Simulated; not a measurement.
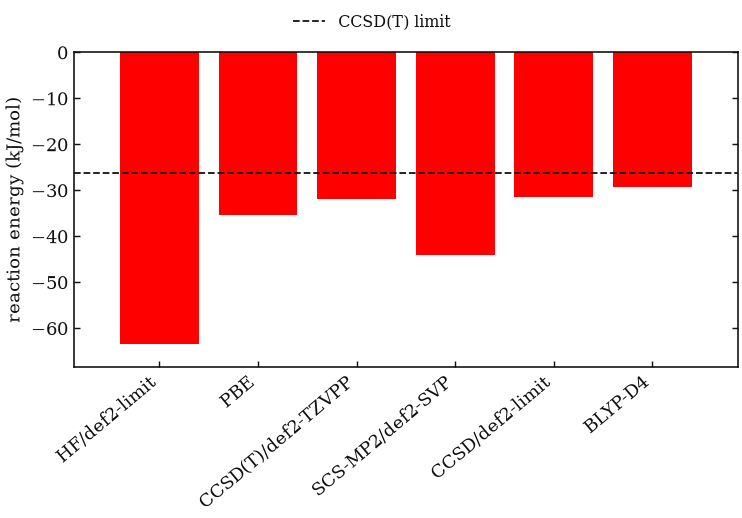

Electronic reaction energy of C₂H₆FGaO (C[CH2][Ga]([OH])[F]) + H₂ ([H][H]) → GaH₂OF ([OH][GaH][F]) + C₂H₆ (CC) (SMILES in brackets) at several levels (functionals in def2-TZVPP unless a basis is named), isolated molecules at PBE0-D4 triple-zeta geometries, minima by their frequencies, no zero-point or thermal terms. The line is frozen-core CCSD(T) at the basis limit (MP2 extrapolated from triple and quadruple zeta, plus CCSD(T) less MP2 in a smaller set). No dispersion term is added to PBE. The distance of CCSD(T)/def2-TZVPP and SCS-MP2/def2-SVP to the limit includes basis error. The limit lies 5.6 kJ/mol from CCSD(T)/def2-TZVPP, so the line itself is uncertain by a part of that.

What do zero-point energy and temperature add?

Zero-point change 16.7 kJ/mol; at 298.15 K and 1 bar the CCSD(T) limit plus thermal terms gives an enthalpy of reaction of −15.4 and a free energy of −20.3 kJ/mol (harmonic PBE0-D4 modes, ideal gas).

Give the values.

```csv
level,kJ/mol,less CCSD(T) limit
HF/def2-limit,−63.4,−37.1
PBE,−35.3,−9.0
CCSD(T)/def2-TZVPP,−32.0,−5.6
SCS-MP2/def2-SVP,−44.1,−17.7
CCSD/def2-limit,−31.5,−5.2
BLYP-D4,−29.2,−2.9
CCSD(T) limit,−26.3,0.0
```

Known limits of this run: no scalar relativity up to krypton; outer-core shells are correlated without core-valence functions, which makes the correlated values less sure; one conformer of each flexible molecule.
